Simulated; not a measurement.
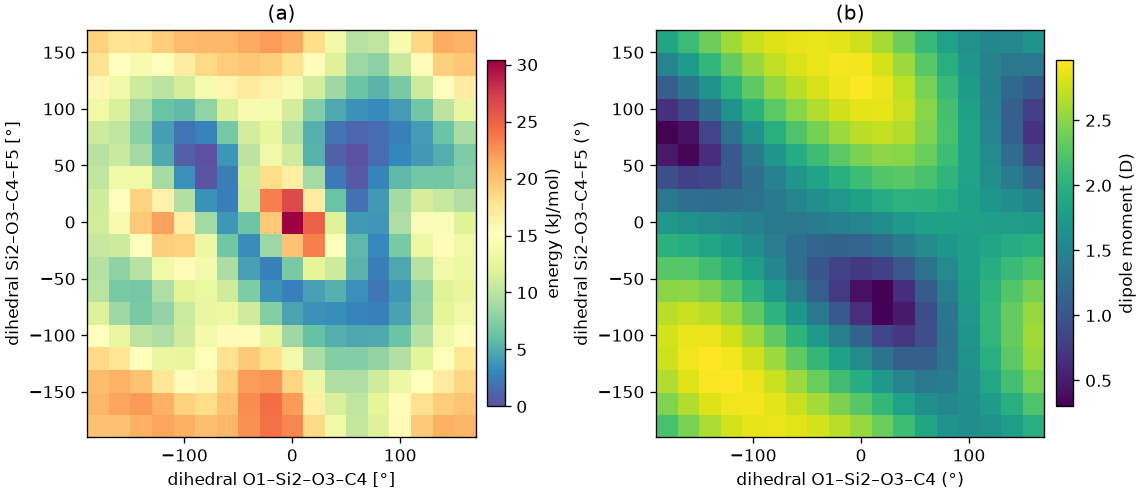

CH5FO2Si, SMILES O[SiH2]OCF. The first coordinate is: dihedral O1–Si2–O3–C4; the second: dihedral Si2–O3–C4–F5. Nothing is relaxed (all other coordinates rigid). Grid: 18 × 18 points. All energies are given in kJ/mol relative to the lowest grid point. Level of theory: RKS PBE0-D4/def2-SVP.

Panel (a) is the energy; panel (b) is the computed dipole moment, in D.

Drawn: one coloured cell a grid point.

Question: How does the dipole moment vary over the map, and what is it at the lowest grid point?

Answer: Leaving out the highest fifth of the energies, it runs from 0.30 D at dihedral O1–Si2–O3–C4 = −180°, dihedral Si2–O3–C4–F5 = 80° to 2.96 D at dihedral O1–Si2–O3–C4 = −140°, dihedral Si2–O3–C4–F5 = −120°. At the lowest grid point, dihedral O1–Si2–O3–C4 = −80°, dihedral Si2–O3–C4–F5 = 60°, it is 1.69 D.

Cost: the run behind this (10 atoms in its input) took 25 min of wall time on one thread of Arm Neoverse V2. The host was shared, so the time is rough. The program was a development build.
